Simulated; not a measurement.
# Single-point calculation, with input and output: GaSbH

System: GaSbH (12 atoms in the cell).
Method: DFT, PBEsol, plane waves, PAW.

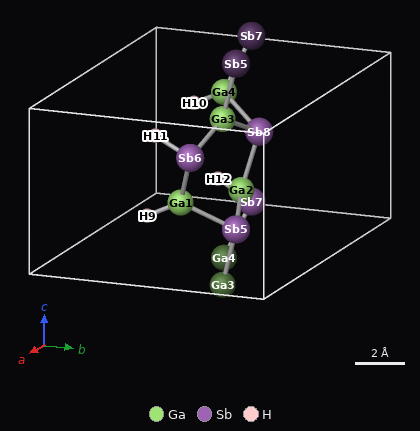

**Figure 1.** The structure (ball-and-stick view of the cell of the calculation, with the vacuum cut short, seen slightly off an axis; neighbours outside the cell are drawn fainter; atoms are numbered from 1 in the order of the input).

**The input**
```yaml
crystal:
  lattice:
    - [18.3, 0.0, 0.0]
    - [0.0, 10.0, 0.0]
    - [0.0, 0.0, 7.0734871759]
  atoms:
    - { symbol: Ga, position: [0.6288440328, 0.4649114402, 0.3419430817] }
    - { symbol: Ga, position: [0.4447034363, 0.5974161891, 0.3175759203] }
    - { symbol: Ga, position: [0.5552965637, 0.5974161891, 0.8175759203] }
    - { symbol: Ga, position: [0.3711559672, 0.4649114402, 0.8419430817] }
    - { symbol: Sb, position: [0.5688862041, 0.6667995481, 0.1704781411] }
    - { symbol: Sb, position: [0.68210385, 0.5477208595, 0.6581033427] }
    - { symbol: Sb, position: [0.31789615, 0.5477208595, 0.1581033427] }
    - { symbol: Sb, position: [0.4311137959, 0.6667995481, 0.6704781411] }
    - { symbol: H, position: [0.6389823112, 0.3240733323, 0.2489006033] }
    - { symbol: H, position: [0.3610176888, 0.3240733323, 0.7489006033] }
    - { symbol: H, position: [0.6855845027, 0.3954021657, 0.7720457807] }
    - { symbol: H, position: [0.3144154973, 0.3954021657, 0.2720457807] }
basis:
  ecutwfc: 420
kpoints:
  mp_grid: { grid: [1, 1, 5] }
hamiltonian:
  xc: pbesol
scf:
  occupations: { method: tetrahedron_uncorrected }
  mixing: { preconditioner: ldos }
output:
  forces: true
  eigenvalues: true
  stress: true
```

Command:
```bash
dft run input.yaml --threads 4 --pin off --max-ram 11264MiB --backend cpu --events-out ev --progress --plain --runs-dir out
```

**Log**
```
Error: inconsistent input (scf.mixing.preconditioner, scf.occupations.method): ldos needs the smeared local DOS at the Fermi level to build its model. With no smearing kernel (method: fixed, a smearing width below the step floor, tetrahedron integration, or explicit occupations) the LDOS field is never tabulated. Use a smearing scheme with a finite width, or preconditioner: auto
```

**Outcome**

| quantity | value |
| --- | --- |
| outcome | refused by the program |
| hardware | 4 threads of Intel Xeon (Granite Rapids), 192 GiB of memory available, shared host |

**Diagnosis**

Settings chosen away from the usual ones: scf.mixing.preconditioner set to ldos; scf.occupations.width removed; scf.occupations.method set to tetrahedron_uncorrected (from gaussian). The program refused the input: “inconsistent input (scf.mixing.preconditioner, scf.occupations.method): ldos needs the smeared local DOS at the Fermi level to build its model. With no smearing kernel (method: fixed, a smearing width below the step floor, tetrahedron integration, or explicit occupations) the LDOS field is never tabulated …”

Cost: the run behind this (12 atoms in its input) lasted 0.02 s of wall time on 4 threads of Intel Xeon 6975P-C (Granite Rapids). The machine was shared, so the time is rough. The program was a development build.
